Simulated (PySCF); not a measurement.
# quartet C2H2FGe: levels of theory compared

We compute a comparison of 3 runs (UCAM-B3LYP/cc-pVDZ, RPA@PBE/cc-pVDZ, USCS-MP2/cc-pVDZ) of quartet C2H2FGe. Input form: a Python script.

The results are computed with PySCF 2.14.0.

### Step 1. The structure to begin with

C2H2FGe has 6 atoms, charge 0, and is taken as a quartet. SMILES of the parent species: `C#[C][GeH][F]`. The coordinates come from a PBE0-D4/def2-TZVP relaxation. That shape belongs to the parent species and isn't relaxed for this state.

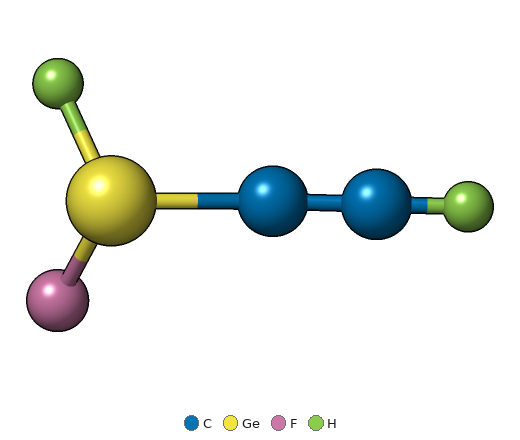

Viewed from a chosen angle; carbon blue, germanium yellow, fluorine pink, hydrogen green.

### Step 2. A single-point energy at UCAM-B3LYP/cc-pVDZ (run 1)

Input file calc.py:

```python
from pyscf import gto, dft

mol = gto.M(
    atom='''
C       -0.259200       0.074500      -1.769000
C        0.006200       0.034600      -0.591400
Ge       0.661100      -0.021100       1.180400
F       -0.021800      -1.442400       1.919600
H       -0.516900       0.107000      -2.803300
H        0.172500       1.183400       2.017600
''',
    max_memory=1860,
    basis='cc-pvdz',
    verbose=3,
    charge=0,
    spin=3,
)

mf = dft.UKS(mol)
mf.xc = 'cam-b3lyp'
mf.conv_tol = 1e-10
mf.grids.level = 5
mf.kernel()
if not mf.converged:
    mf = mf.newton().run(mf.mo_coeff, mf.mo_occ)

energy = mf.e_tot
print(f'total energy: {energy:.8f} hartree')
```

On the command line:

```bash
OMP_NUM_THREADS=1 python calc.py
```

What it wrote:

```text
WARN: HOMO -0.0474984807028354 >= LUMO -0.344901409222105

WARN: HOMO -0.15824643941059 >= LUMO -0.207227259115871

WARN: HOMO -0.162147362148053 >= LUMO -0.178397332258918

WARN: HOMO -0.171602271724325 >= LUMO -0.172210400227169

converged SCF energy = -2254.01190581197  <S^2> = 3.7591288  2S+1 = 4.0045618
total energy: -2254.01190581 hartree
```

Wall time 77 s (1 thread of Arm Neoverse V2, shared host); peak memory 0.43 GiB.

### Step 3. A single-point energy at RPA@PBE/cc-pVDZ (run 2)

Input file run.py:

```python
from pyscf import gto, dft
from pyscf.gw.urpa import URPA

mol = gto.Mole()
mol.atom = '''
C     -0.489817     0.140785    -3.342926
C      0.011716     0.065385    -1.117584
Ge     1.249298    -0.039873     2.230633
F     -0.041196    -2.725741     3.627518
H     -0.976799     0.202201    -5.297469
H      0.325978     2.236302     3.812711
'''
mol.basis = 'cc-pvdz'
mol.max_memory = 1860
mol.unit = 'bohr'
mol.spin = 3
mol.verbose = 4
mol.build()

mf = dft.UKS(mol)
mf.xc = 'pbe'
mf.conv_tol = 1e-10
mf.grids.level = 5
mf.kernel()
if not mf.converged:
    mf = mf.newton().run(mf.mo_coeff, mf.mo_occ)

rpa = URPA(mf, frozen=12)
rpa.kernel()
e_exx = mf.to_hf().energy_tot(mf.make_rdm1())
e_final = e_exx + rpa.e_corr
print('E(%s) = %.9f' % ('PBE', e_final))
```

On the command line:

```bash
OMP_NUM_THREADS=1 python run.py
```

What it wrote:

```text
PySCF version 2.14.0

[... 58 lines left out ...]
[... the frontier-level lines of each cycle are left out ...]
[... 17 lines left out ...]
[... 17 lines left out ...]
[... 17 lines left out ...]
[... 17 lines left out ...]
[... 17 lines left out ...]
[... 5 lines left out ...]

cycle= 17 E= -2253.45185225655  delta_E= -5.64e-11  |g|= 6.38e-06  |ddm|= 5.64e-05


Extra cycle  E= -2253.45185225644  delta_E= 1.08e-10  |g|= 1.45e-05  |ddm|= 2.8e-05
converged SCF energy = -2253.45185225644  <S^2> = 3.7557746  2S+1 = 4.0028862

******** <class 'pyscf.gw.urpa.URPA'> ********
nocc = (np.int64(17), np.int64(14)), nmo = (67, 67)
frozen orbitals 12
mem_avail = 1647.32  mem_blk = 0.05  auxlen = 310

******** <class 'pyscf.df.df.DF'> ********
auxbasis = auxmol.basis = {'F': 'cc-pvdz-ri', 'C': 'cc-pvdz-ri', 'Ge': 'cc-pvdz-ri', 'H': 'cc-pvdz-ri'}
Lowest orbital energy difference: ( 5.1122e-02,  3.9493e-02)
E(URPA) = -2252.56617552237  E_corr = -0.80433718077507  E_hf = -2251.7618383416
E(PBE) = -2252.202641768
```

Run time: 42 s. Hardware: 1 thread of Arm Neoverse V2, shared host; peak memory 0.43 GiB.

### Step 4. A single-point energy at USCS-MP2/cc-pVDZ (run 3)

Input file calc.py:

```python
from pyscf import gto, mp

system = gto.M(
    atom='''
C     -0.489817     0.140785    -3.342926
C      0.011716     0.065385    -1.117584
Ge     1.249298    -0.039873     2.230633
F     -0.041196    -2.725741     3.627518
H     -0.976799     0.202201    -5.297469
H      0.325978     2.236302     3.812711
''',
    unit='bohr',
    max_memory=1860,
    basis='cc-pvdz',
    spin=3,
    verbose=3,
)

calc0 = system.UHF()
calc0.conv_tol = 1e-10
calc0.kernel()
if not calc0.converged:
    calc0 = calc0.newton().run(calc0.mo_coeff, calc0.mo_occ)

pt = mp.MP2(calc0, frozen=12).run()
energy = calc0.e_tot + 1.2 * pt.e_corr_os + pt.e_corr_ss / 3
print('E = %.10f Eh' % energy)
```

On the command line:

```bash
OMP_NUM_THREADS=1 python calc.py
```

What it wrote:

```text
WARN: HOMO 0.0270697165115665 >= LUMO -0.314772899184165

converged SCF energy = -2251.4597989665  <S^2> = 3.7882409  2S+1 = 4.019075
E(UMP2) = -2251.93322532428  E_corr = -0.473426357784677
E(SCS-UMP2) = -2251.91958121305  E_corr = -0.459782246546941
E = -2251.9195812130 Eh
```

It took 3.6 s on 1 thread of Arm Neoverse V2, shared host; peak memory 0.19 GiB.

### Step 5. All runs side by side

```
run               level  frozen core orbitals  integration grid   energy (Eh)  dipole moment (D) of the reference  HOMO energy (eV)  LUMO energy (eV)  wall time
  1  UCAM-B3LYP/cc-pVDZ                     –                 5  -2254.011906                                2.83             -4.79             -4.14       77 s
  2     RPA@PBE/cc-pVDZ                    12                 5  -2252.202642                                2.71             -2.61                 –       42 s
  3    USCS-MP2/cc-pVDZ                    12                 –  -2251.919581                                3.11             -6.50              0.05      3.6 s
```

### Step 6. Results

| quantity | value |
| --- | --- |
| run 3: total energy | -2251.91958 Eh |
| run 3: dipole moment (Hartree–Fock density) | 3.11 D |
| run 3: HOMO energy (Hartree–Fock orbitals) (highest over α and β) | -6.50 eV |
| run 3: LUMO energy (Hartree–Fock orbitals) (lowest over α and β) | 0.05 eV |
| run 3: correlation energy (12 core orbitals frozen) | -459.8 mEh |
| run 3: ⟨S²⟩ | 3.788 |

**Reading.** All runs together took 2.1 min, the longest 77 s.
